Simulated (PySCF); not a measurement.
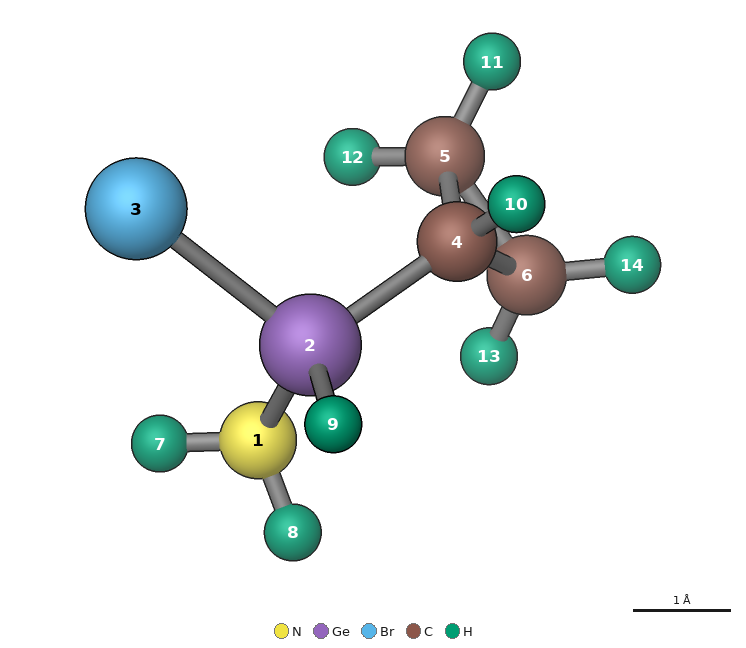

The atoms are numbered. The geometry was computed by an optimisation with PBE0-D3(BJ)/def2-SVP. No frequency run is at hand to confirm it as a minimum.

Estimate the angles Ge2–N1–H7, Ge2–C4–C6, Ge2–C4–H10, Br3–Ge2–C4, Br3–Ge2–H9, C4–C5–C6, C4–C5–H11, C4–C6–H14, C5–C6–H13, C6–C4–H10, C6–C5–H11, C6–C5–H12.

```csv
angle,degrees
Ge2–N1–H7,112.8
Ge2–C4–C6,118.5
Ge2–C4–H10,115.5
Br3–Ge2–C4,108.8
Br3–Ge2–H9,106.8
C4–C5–C6,60.6
C4–C5–H11,117.2
C4–C6–H14,117.5
C5–C6–H13,116.8
C6–C4–H10,116.9
C6–C5–H11,118.9
C6–C5–H12,117.7
```

Run time: the PBE0-D3(BJ)/def2-SVP geometry optimisation behind this (14 atoms in its input) took 2.7 min (wall time) on one thread (processor not recorded).
